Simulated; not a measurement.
# Single-point calculation of GeH2Cl2O (charge +1)

- system: GeH2Cl2O, charge +1, multiplicity 2
- method: wB97X/cc-pVDZ, UKS

The geometry is that of the parent species in another charge or spin state. The geometry comes from this level: PBE0-D4/def2-TZVP.

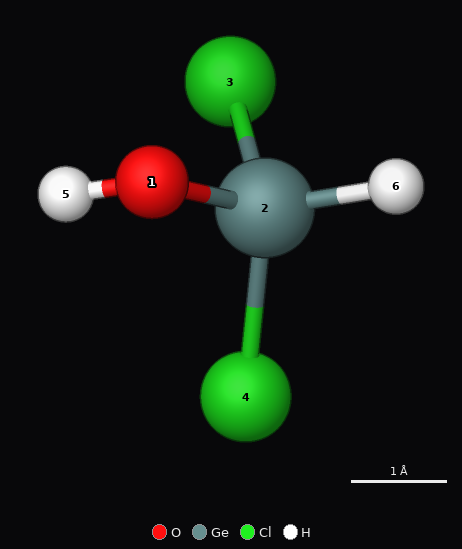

*The structure as given in the input (ball-and-stick view, seen at a tilt; atoms are numbered from 1 in the order of the input). Sticks mark near contacts.*

## Input file
```yaml
crystal:
  periodic: [false, false, false]
  atoms:
    - symbol: O
      position_ang: [-0.161000, 1.291000, -0.614200]
    - symbol: Ge
      position_ang: [-0.065400, -0.148800, 0.378900]
    - symbol: Cl
      position_ang: [1.948500, -0.862600, 0.421700]
    - symbol: Cl
      position_ang: [-1.252400, -1.700600, -0.487400]
    - symbol: H
      position_ang: [0.126400, 1.152000, -1.521000]
    - symbol: H
      position_ang: [-0.554000, 0.204900, 1.775700]
basis:
  gaussian: {orbitals: cc-pVDZ}
total_charge: 1
magnetization: {spin_polarized: true, initial_magnetization: 1}
hamiltonian: {xc: {name: wB97X}}
accuracy: high
output: {orbitals: {seedname: orbitals}}
```

Launch command:
```bash
dft run run.yaml --threads 1 --pin off --max-ram 3480MiB --events-out events.jsonl --progress --plain --runs-dir runs
```

## The program's output
```
Functional definition: wB97X
  name "wB97X"
  parameter omega = 0.3/bohr
  parameter cx = 0.157706
  parameter cx1 = 0.726479
  parameter cx2 = 1.04760
  parameter cx3 = -5.70635
  parameter cx4 = 13.2794
  parameter css1 = -4.33879
  parameter css2 = 18.2308
  parameter css3 = -31.7430
  parameter css4 = 17.2901
  parameter cos1 = 2.37031
  parameter cos2 = -11.3995
  parameter cos3 = 6.58405
  parameter cos4 = -3.78132
  exchange = spin_sum(e_x_unif_sr(omega)*poly(b97_u_x, 1 - cx, cx1, cx2, cx3, cx4)) + cx*exact_x_sr(omega)
      + exact_x_lr(omega)
  correlation = spin_sum(e_c_pw_same_spin*poly(b97_u_same, 1, css1, css2, css3, css4))
      + integral(e_c_pw_opposite_spin*poly(b97_u_opposite, 1, cos1, cos2, cos3, cos4))
1944 factors; integrals over basis functions are off by at most 4.4e-9 eV
346 factors; integrals over basis functions are off by at most 1.9e-9 eV
mean field evaluation 1: about -83625.8265 eV, gradient 4.6e1 eV
mean field evaluation 2: about -83607.9254 eV, gradient 7.8e1 eV
mean field evaluation 4: about -83633.7911 eV, gradient 4.5e0 eV
mean field evaluation 8: about -83634.0167 eV, gradient 2.7e-1 eV
mean field evaluation 16: about -83634.0453 eV, gradient 1.1e-1 eV
mean field evaluation 32: about -83634.2886 eV, gradient 1.8e-6 eV
mean field -83634.28864432 eV, -3073.5034183220 hartree, gradient 2.3e-8 eV, S^2 0.759691; 6 other end points of the search recorded, 0 dependent functions left out
reference -83634.28864178 eV, -3073.5034182285 hartree; 38, 37 occupied and 49, 50 virtual orbitals, 1944 factors
Total energy: -83634.28864178 eV, -3073.5034182285 hartree
```

## Results in brief

```json
{"quantity": "outcome", "value": "converged"}
{"quantity": "total energy", "value": "−3073.503418 hartree"}
{"quantity": "basis functions", "value": "87"}
{"quantity": "⟨S²⟩", "value": "0.760"}
{"quantity": "SCF solution under orbital rotations", "value": "stable"}
{"quantity": "HOMO (either spin)", "value": "−17.22 eV"}
{"quantity": "LUMO (either spin)", "value": "−12.09 eV"}
{"quantity": "hardware", "value": "1 thread of AMD EPYC (Zen 5), 64 GiB of memory available, shared host"}
{"quantity": "wall time", "value": "64 s"}
{"quantity": "peak memory", "value": "1 GiB"}
```
